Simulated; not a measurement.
**Single-point calculation, with input and output: Cu₂Te**

Cu₂Te (3 atoms in the cell), set up with DFT, PBE, plane waves, PAW.

The structure was built on a prototype by a generator. The geometry comes from this level: r2SCAN.

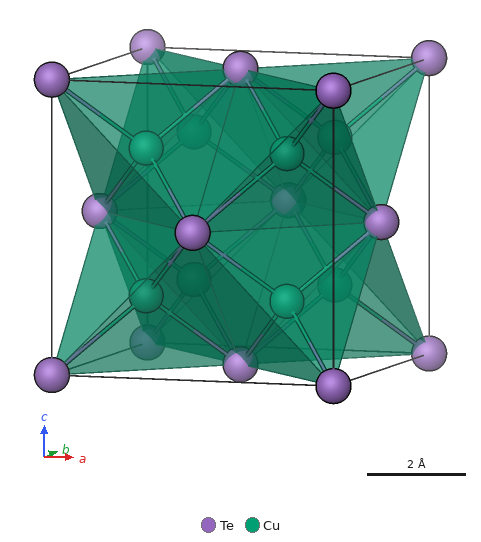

Figure 1. The input geometry (polyhedral view of the cell 4 times as large as that of the calculation, set on its symmetry axes, seen slightly off an axis; polyhedra are completed across the faces of the cell).

The input:
```yaml
crystal:
  lattice:
    - [0.0, 3.0595730259, 3.0595730259]
    - [3.0595730259, 0.0, 3.0595730259]
    - [3.0595730259, 3.0595730259, 0.0]
  atoms:
    - { symbol: Te, position: [0.0, 0.0, 0.0] }
    - { symbol: Cu, position: [0.25, 0.25, 0.25] }
    - { symbol: Cu, position: [0.75, 0.75, 0.75] }
kpoints:
  mp_grid: { grid: [6, 6, 6] }
hamiltonian:
  xc: pbe
scf:
  occupations: { method: fermi_dirac, width: 0.02 }
  n_extra_bands: 4
  mixing: { beta: 5.0 }
  max_iter: 98
output:
  forces: true
  stress: true
  eigenvalues: true
```

Launch command:
```bash
dft run input.yaml --threads 4 --pin off --max-ram 3686MiB --backend cpu --events-out ev --progress --plain --runs-dir out
```

What the program printed:
```
Error: invalid value for `scf.mixing.beta`: must be finite and in (0, 1]; got 5
```

What the run reported:

| quantity | value |
| --- | --- |
| outcome | refused by the program |
| space group (tolerance 0.01 Å) | Fm-3m (225) |
| hardware | 4 CPU threads, shared host |

Some settings of this run were drawn to be unusual or wrong. The program refused the input: “invalid value for `scf.mixing.beta`: must be finite and in (0, 1]; got 5”

The run behind this (3 atoms in its input) lasted 0.03 s of wall time on 4 threads (processor not recorded). The program was a development build.
